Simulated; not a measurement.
# CH5FOSi2 (SMILES F[SiH]1OC1[SiH3]): what the fields show

Input file:

```
crystal:
  periodic: [false, false, false]
  atoms:
    - {symbol: F, position_ang: [-2.526602, 0.481051, -1.694628]}
    - {symbol: Si, position_ang: [-1.142744, 0.747989, -0.973208]}
    - {symbol: O, position_ang: [0.185742, 0.012594, -1.573538]}
    - {symbol: C, position_ang: [-0.203913, -0.582706, -0.218673]}
    - {symbol: Si, position_ang: [1.108402, -0.370226, 1.092501]}
    - {symbol: H, position_ang: [-1.084226, 2.175865, -0.632955]}
    - {symbol: H, position_ang: [-0.602369, -1.590380, -0.347711]}
    - {symbol: H, position_ang: [2.349512, -1.104479, 0.734408]}
    - {symbol: H, position_ang: [0.575664, -0.895821, 2.377845]}
    - {symbol: H, position_ang: [1.423634, 1.074913, 1.238959]}
basis:
  gaussian: {orbitals: def2-TZVPP}
hamiltonian: {xc: pbe0, dispersion: d4}
output: {orbitals: {seedname: orbitals}}
```

Launched as:

```sh
dft run in.yaml --threads 4 --pin off --events-out ev --progress --plain --max-ram 10444MiB
```

Geometry: PBE0-D4/def2-TZVP.

Level of theory: RKS PBE0-D4/def2-TZVPP.

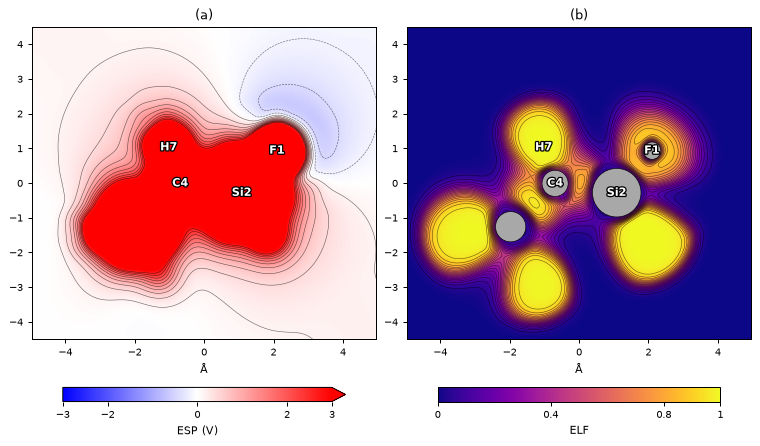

Figure 1. (a) molecular electrostatic potential; (b) electron localisation function on the plane of atoms F1, Si2 and C4. Grey discs cover the atomic cores in the ELF map.

Describe what can be read from this map.

- The section cuts through F, Si, C and H sites.
- Si–F (1.58 Å): the ELF peaks at about 0.85 in the valence shell of F, 0.6 Å from its nucleus, and is about 0.55 at the midpoint.
- C–Si (1.79 Å): the ELF peaks at about 0.80 between the atoms: localised, covalent bonding.
- C–H (1.09 Å): the ELF climbs to about 1 towards the hydrogen, as it does in any bond to H (a covalent bond by its length).
- The ELF also peaks beside F1, away from the bonds: lone-pair regions.
- In this plane, outside the dense part of the molecule, the potential is most negative (−0.6 V) near F1.

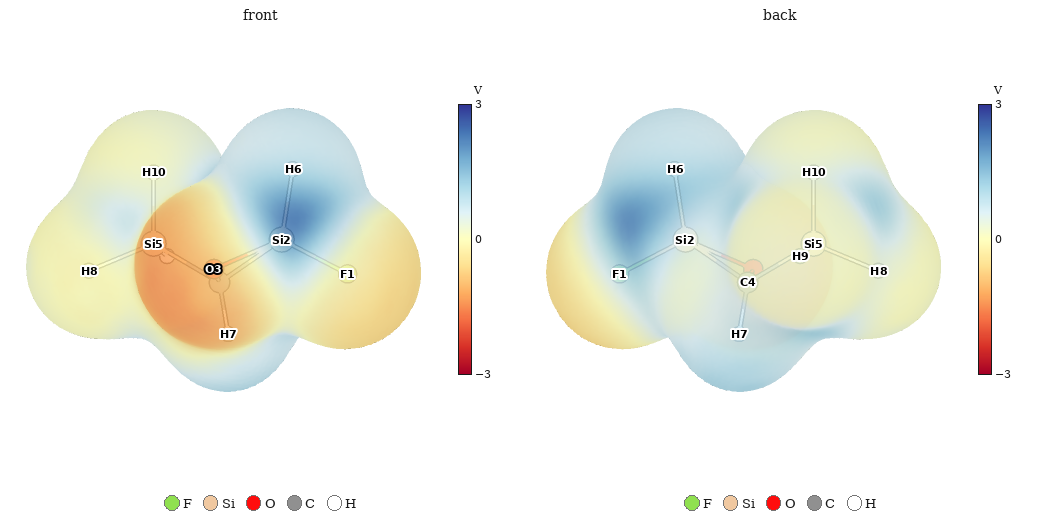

Figure 2. The electrostatic potential painted on the density surface at 0.002 e/bohr³, seen from the front and from behind; red is negative and blue positive.

Describe the electrostatic potential map.

The most negative region (about −1.4 V) lies over O3, the most positive (about +2.1 V) over Si2. O3 is a likely acceptor of a hydrogen bond.

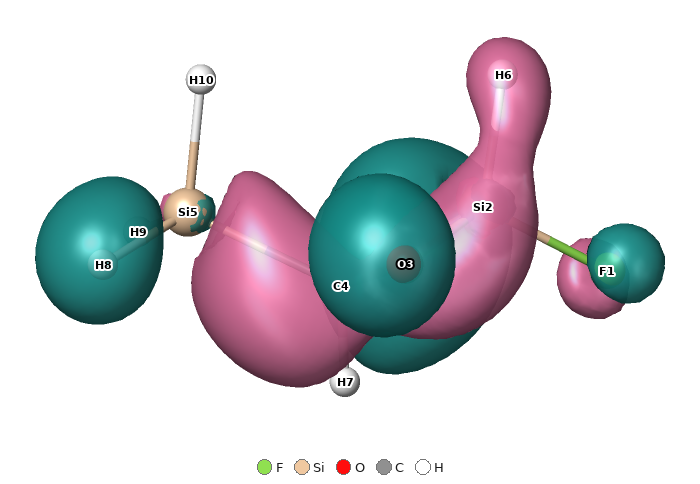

Figure 3. The HOMO at ±0.1 Å⁻³ᐟ² (teal and pink are the two phases), seen across its widest extent.

Where does this orbital lie, and at what energy?

It lies mainly on C4 (about 30 %), O3 (about 25 %), Si2 (about 20 %) and Si5 (about 10 %). Its energy is −7.95 eV.

The PBE0-D4/def2-TZVPP single point behind this (10 atoms in its input) took 2.8 s of wall time on 4 threads (processor not recorded). The program was a development build.
